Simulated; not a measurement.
# Cs4H: one candidate of a structure search, part 2 of 2

Aim: relax a trial structure of Cs4H and see where it ends.

DFT PBE, scalar-relativistic, plane waves, PAW.

### Step 4. Relaxation on the finer mesh

The end of the coarse run is made exact in the group found at a tolerance of 0.06 Å and reduced to its primitive cell.

File input.yaml:

```yaml
crystal:
  lattice:
    - [7.1597378875, 0.0, 0.0]
    - [0.0, 7.1597378875, 0.0]
    - [0.0, 0.0, 7.1597378875]
  atoms:
    - { symbol: Cs, position: [0.0, 0.5, 0.5] }
    - { symbol: Cs, position: [0.5, 0.0, 0.5] }
    - { symbol: Cs, position: [0.5, 0.5, 0.0] }
    - { symbol: Cs, position: [0.0, 0.0, 0.0] }
    - { symbol: H, position: [0.5, 0.5, 0.5] }
basis:
  ecutwfc: 420
kpoints:
  mp_grid: { grid: [6, 6, 6] }
hamiltonian:
  xc: pbe
scf:
  occupations: { method: gaussian, width: 0.1 }
output:
  forces: true
  stress: true
  eigenvalues: true
relax:
  adjacent_minimum: "off"
  f_tol: 0.01
  max_steps: 80
  cell: { stress_tol: 0.05 }
```

The run is started by

```console
$ dft run input.yaml --threads 1 --pin off --max-ram 2048MiB --backend cpu --events-out ev --progress --plain --runs-dir out
```

Standard output (excerpt; [...] marks lines left out):

```text
Warning: RAYON_NUM_THREADS=1 ignored (pool sized by the plan → 1); use --threads N
[...]
Pseudopotentials: kind: paw
Pseudopotential: Cs, paw, valence charge 9, recommended cutoff 420 eV (normal), Cs.paw
Pseudopotential: H, paw, valence charge 1, recommended cutoff 420 eV (normal), H.paw
Functional definition: PBE
[...]
Crystal: 5 atoms, lattice volume = 367.021 Å³
Basis set: ecut = 420 eV, 7123 PW (Γ), exchange–correlation on 96×96×96 points (8 copies of the dense FFT grid, shifted against one another)
Bands: 24, of which v1, the nominal top of the filled ones, is band 19 counted from 1 (18 counted from 0)
Symmetry: 48 space group operations
Space group: Pm-3m (ITA 221), of the structure as read, at distance tolerance 7.2e-5 Å
k-points: 20 of 216
[...]
SCF iter   1: F=—  HF=-22698.732969 eV  |F-HF|=—  |Δ(HF+E_count)|=         —  Δρ=1.84e-3  dr2=8.16e-2  ethr=1.77e-3  ⟨swp⟩=9.2  Hψ=2514  notcnv=0
[...]
  P = ⅓ Tr σ = 0.0030 GPa (0.030 kbar)
--- Band table (eV; the first three rows and the last of 20) ---
[... band rows left out ...]
[...]
--- Relaxed structure (3 steps of the walk, 3 accepted, 1 SCFs on fresh bases) ---
  F+E_penalty+E_count = -22698.71309476 eV   max|allowed force component| = 2.761e-29 eV/Å   (the final SCF, on the basis selected at the relaxed cell)
  cell:  # Å, volume = 379.8518 Å³
    - [7.2422149957676085, 1.6450651608307639e-34, 3.2098832406453932e-34]
    - [4.2129717533470784e-34, 7.2422149957676085, -1.2839532962581572e-34]
    - [3.2098832406453932e-34, -1.2839532962581572e-34, 7.2422149957676085]
  atoms:
    - { symbol: Cs, position: [-9.246685125530234e-37, 0.5000000000000001, 0.5000000000000001] }
    - { symbol: Cs, position: [0.5000000000000001, 4.6233425636785476e-37, 0.5000000000000001] }
    - { symbol: Cs, position: [0.5000000000000001, 0.5000000000000001, 7.005064550577269e-39] }
    - { symbol: Cs, position: [4.062937407701699e-37, -1.6812154775289209e-37, -2.80202579984349e-38] }
    - { symbol: H, position: [0.5000000000000001, 0.5000000000000001, 0.5000000000000001] }
```

Wall time 49 s (1 thread of Arm Neoverse V2, shared host); peak memory 0.61 GiB.

Step by step:

```csv
step,E - E(step 1) (eV/cell),largest force component (eV/Å),pressure (GPa),volume (Å³)
1,0.0000,0.0000,0.11,367.02
2,-0.0012,0.0000,0.09,368.96
3,-0.0040,0.0000,0.00,379.85
4,-0.0044,0.0000,0.00,379.85
```

Step 1 is the start. Step 4 repeats the geometry before it on a plane-wave basis chosen anew for that cell, so its energy need not be comparable with the rows above.

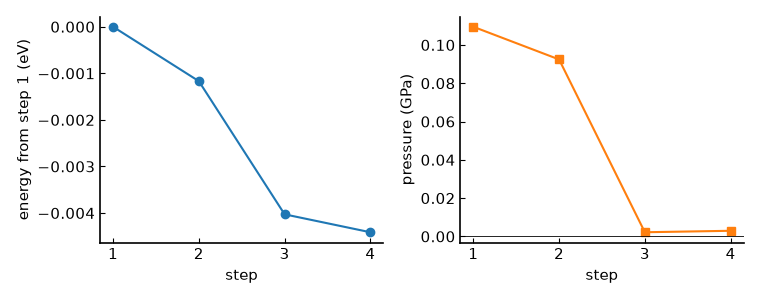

Energy and pressure along the relaxation.

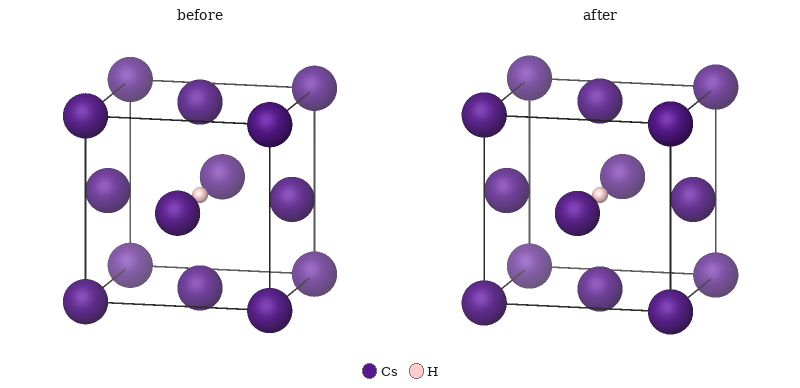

The structure before (left) and after (right) the relaxation, drawn at the same scale.

|  | before | after | change |
| --- | --- | --- | --- |
| a (Å) | 7.160 | 7.242 | +1.2 % |
| b (Å) | 7.160 | 7.242 | +1.2 % |
| c (Å) | 7.160 | 7.242 | +1.2 % |
| volume (Å³/atom) | 73.40 | 75.97 | +3.5 % |
| shortest distance (Å) | 3.580 | 3.621 | +1.2 % |
| space group (0.01 Å) | Pm-3m | Pm-3m | same |

The run keeps the 48 symmetry operations of the start, so it could not have lowered the symmetry.

### Step 5. Variant: mp_grid.grid [2, 2, 2]

File input.yaml:

```yaml
crystal:
  lattice:
    - [7.2422149958, 0.0, 0.0]
    - [0.0, 7.2422149958, 0.0]
    - [0.0, 0.0, 7.2422149958]
  atoms:
    - { symbol: Cs, position: [0.0, 0.5, 0.5] }
    - { symbol: Cs, position: [0.5, 0.0, 0.5] }
    - { symbol: Cs, position: [0.5, 0.5, 0.0] }
    - { symbol: Cs, position: [0.0, 0.0, 0.0] }
    - { symbol: H, position: [0.5, 0.5, 0.5] }
basis:
  ecutwfc: 420
kpoints:
  mp_grid: { grid: [2, 2, 2] }
hamiltonian:
  xc: pbe
scf:
  occupations: { method: gaussian, width: 0.1 }
output:
  forces: true
  eigenvalues: true
  stress: true
```

The run is started by

```console
$ dft run input.yaml --threads 1 --pin off --max-ram 2048MiB --backend cpu --events-out ev --progress --plain --runs-dir out
```

Standard output (excerpt; [...] marks lines left out):

```text
Warning: RAYON_NUM_THREADS=1 ignored (pool sized by the plan → 1); use --threads N
[...]
[... 4 set-up lines as earlier in the session ...]
[...]
Crystal: 5 atoms, lattice volume = 379.852 Å³
Basis set: ecut = 420 eV, 7441 PW (Γ), exchange–correlation on 100×100×100 points (8 copies of the dense FFT grid, shifted against one another)
Bands: 24, of which v1, the nominal top of the filled ones, is band 19 counted from 1 (18 counted from 0)
[... 2 set-up lines as earlier in the session ...]
k-points: 4 of 8
[...]
SCF iter   1: F=—  HF=-22698.578810 eV  |F-HF|=—  |Δ(HF+E_count)|=         —  Δρ=1.93e-3  dr2=1.09e-1  ethr=1.77e-3  ⟨swp⟩=8.5  Hψ=479  notcnv=0
[...]
SCF iter   7: F=-22698.546857 eV  HF=-22698.546857 eV  |F-HF|=3.25e-8  |Δ(HF+E_count)|=   3.81e-7  Δρ=2.98e-6  dr2=7.47e-8  ethr=2.70e-10  ⟨swp⟩=7.8  Hψ=536  notcnv=0
[...]
SCF converged after 7 iterations
Free energy (F): -22698.546857 eV
[...]
E sigma→0 (E₀):  -22698.515915 eV
Entropy (-TS):   -0.061884 eV (-12.377 meV/atom)
Fermi energy:    3.008449 eV
[...]
--- Forces (eV/Å), atoms counted from 1 ---
  atom   1  Cs     0.00000000     0.00000000     0.00000000
  atom   2  Cs    -0.00000000     0.00000000     0.00000000
  atom   3  Cs    -0.00000000     0.00000000     0.00000000
  atom   4  Cs    -0.00000000     0.00000000     0.00000000
  atom   5  H      0.00000000     0.00000000     0.00000000
[...]
--- Stress (GPa, compression-positive) ---
        0.099668       0.000000       0.000000
       -0.000000       0.099668       0.000000
        0.000000       0.000000       0.099668
  P = ⅓ Tr σ = 0.0997 GPa (0.997 kbar)
--- Band table (eV) ---
[... band rows left out ...]
[...]
```

It took 2.6 s on 1 thread of Arm Neoverse V2, shared host; peak memory 0.51 GiB.

```tsv
run	ending	energy change	pressure (GPa)	gap (eV)	force (eV/Å)	cycles	time
step 4	converged	0	0.0	0.00	0.00	-	49 s
variant	converged	+33.2 meV/atom	0.1	0.00	0.00	7	2.6 s
```

Changing the k-point mesh moves the energy by +33.2 meV/atom. Sampling errors of the energy have no fixed sign. These settings are too coarse to quote as the system's properties.

### Step 6. Summary of results

This closing draws on all 2 parts. Changes of volume or cell count from the first structure of part 1.

| quantity | value |
| --- | --- |
| symmetry at the end (tolerance 0.05 Å) | space group Pm-3m (No. 221) |
| conventional cell | a = 7.242 Å, b = 7.242 Å, c = 7.242 Å, α = 90.00°, β = 90.00°, γ = 90.00° |
| volume | 75.97 Å³/atom |
| energy over the elements (uncorrected; H, N, O, F and Cl as molecules) | +0.05 eV/atom |
| gap on the mesh | none (metal) |

What this shows: The space group Pm-3m (No. 221) is kept, and the volume per atom grows by 42.6 % from the first guess. The formation energy of this structure is too near zero to say whether it is bound against the elements. No finished test with a distortion of lower symmetry is shown, so the end may be a saddle point.
